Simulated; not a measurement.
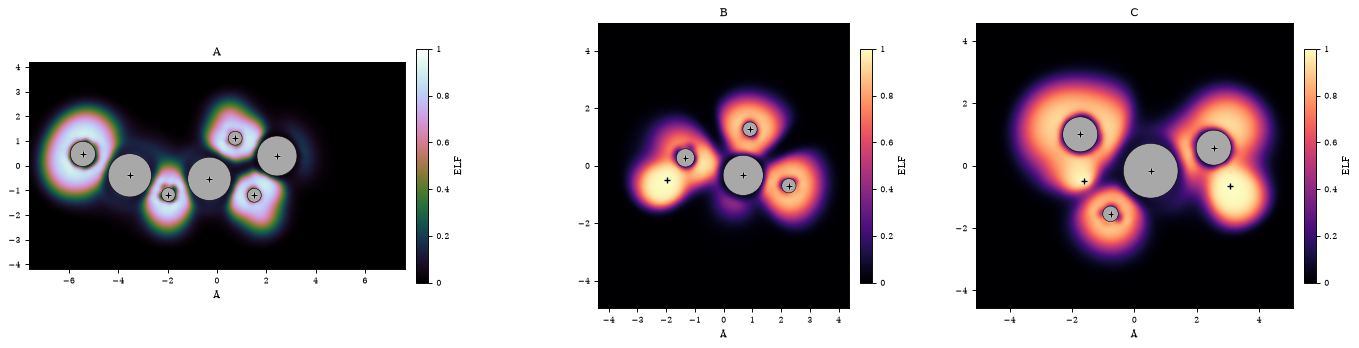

The electron localisation function of 3 systems, each on a plane through atoms (crosses mark nuclei in the plane; grey discs cover the cores).

Theory: RKS PBE0-D4/def2-TZVPP.

System 1: F4H2S2SiZn, the plane of atoms H6, S7 and Zn8. A transition-state structure; geometry: PBE0-D4/def2-TZVP.

```yaml
atoms:
  - { symbol: Si, position_ang: [-1.3060, 1.2183, -0.5156] }
  - { symbol: F, position_ang: [1.9412, -0.0710, -0.8344] }
  - { symbol: F, position_ang: [-1.3181, -0.2696, -1.0495] }
  - { symbol: F, position_ang: [-2.6313, 1.4611, 0.2872] }
  - { symbol: F, position_ang: [-1.3033, 2.1668, -1.7648] }
  - { symbol: H, position_ang: [1.2876, 1.0244, -0.3291] }
  - { symbol: S, position_ang: [0.3539, 1.5159, 0.7223] }
  - { symbol: Zn, position_ang: [1.0149, -0.9379, 0.5671] }
  - { symbol: S, position_ang: [0.5996, -2.6400, 1.8271] }
  - { symbol: H, position_ang: [1.3613, -3.4678, 1.0896] }
```

System 2: ClF2H3Si2···NH3···H2O, the plane of atoms F3, Si1 and F4. The reactant side of a reaction path; geometry: PBE0-D4/def2-TZVP.

```json
{"atom": "Si", "x (Å)": "-1.2313", "y (Å)": "-0.2260", "z (Å)": "-0.4609"}
{"atom": "Si", "x (Å)": "-0.4684", "y (Å)": "-0.4510", "z (Å)": "1.7455"}
{"atom": "F", "x (Å)": "-2.6986", "y (Å)": "0.3157", "z (Å)": "-0.0038"}
{"atom": "F", "x (Å)": "-0.8778", "y (Å)": "1.0937", "z (Å)": "-1.3414"}
{"atom": "Cl", "x (Å)": "-1.9299", "y (Å)": "-1.8716", "z (Å)": "-1.5298"}
{"atom": "H", "x (Å)": "1.3494", "y (Å)": "-0.1092", "z (Å)": "-0.8058"}
{"atom": "N", "x (Å)": "0.6730", "y (Å)": "-0.8032", "z (Å)": "-1.1350"}
{"atom": "H", "x (Å)": "1.8946", "y (Å)": "2.1793", "z (Å)": "0.5732"}
{"atom": "O", "x (Å)": "1.7028", "y (Å)": "1.7529", "z (Å)": "-0.2649"}
{"atom": "H", "x (Å)": "0.8487", "y (Å)": "-1.1481", "z (Å)": "1.8298"}
{"atom": "H", "x (Å)": "-1.4518", "y (Å)": "-1.2041", "z (Å)": "2.5649"}
{"atom": "H", "x (Å)": "-0.2931", "y (Å)": "0.9035", "z (Å)": "2.3416"}
{"atom": "H", "x (Å)": "0.9371", "y (Å)": "-1.7238", "z (Å)": "-0.8034"}
{"atom": "H", "x (Å)": "0.6877", "y (Å)": "-0.8179", "z (Å)": "-2.1498"}
{"atom": "H", "x (Å)": "0.8574", "y (Å)": "2.1097", "z (Å)": "-0.5603"}
```

System 3: C2H8AlClO3Zn2, the plane of atoms Zn7, O8 and Zn9. The reactant side of a reaction path; geometry: PBE0-D4/def2-TZVP.

```xyz
17

Al   -0.9407    0.4415    0.0960
Cl    5.6724   -3.7652   -0.5960
C    -1.9817    0.9025   -1.4998
C    -1.7761    0.4162    1.8688
H     0.9004    2.1136    0.6217
O     0.6885    1.3077    0.1550
Zn    1.8654   -0.2098   -0.1698
O     3.6111   -0.5412   -0.3190
Zn    4.5211   -2.0287   -0.4411
O     0.0991   -1.0545   -0.2184
H    -2.4434    1.8914   -1.4061
H    -1.3734    0.9190   -2.4100
H    -2.8019    0.1964   -1.6712
H    -2.6351   -0.2628    1.8984
H    -1.0859    0.0939    2.6551
H    -2.1551    1.4034    2.1560
H    -0.1647   -1.8237   -0.7197
```

Which map belongs to which system?

Panel A is system 3, C2H8AlClO3Zn2: the plane holds Al, Cl, O and Zn. Zn–O (1.75 Å): the ELF peaks at about 0.85 in the valence shell of O, 0.6 Å from its nucleus, and is about 0.20 at the midpoint. Panel B is system 2, ClF2H3Si2···NH3···H2O: the plane holds Si, F, N and H. Si1···N7 (2.10 Å): the ELF peaks at about 0.95 between the atoms. Panel C is system 1, F4H2S2SiZn: the plane holds F, H, S and Zn. Zn–F (1.89 Å): the ELF peaks at about 0.85 in the valence shell of F, 0.5 Å from its nucleus, and is about 0.10 at the midpoint.

Time and hardware: 3 timed runs behind this (PBE0-D4/def2-TZVPP; inputs of 10 to 17 atoms) took 2 to 7 s of wall time each, on one NVIDIA H100 GPU, with 4 threads of AMD EPYC 7R13. Launch command of the longest: `dft run in.yaml --threads 4 --pin off --events-out ev --progress --plain --max-ram 66560MiB --backend cuda --devices 0, --max-vram 37GiB`. The hosts and some GPUs were shared, and the program was a development build.
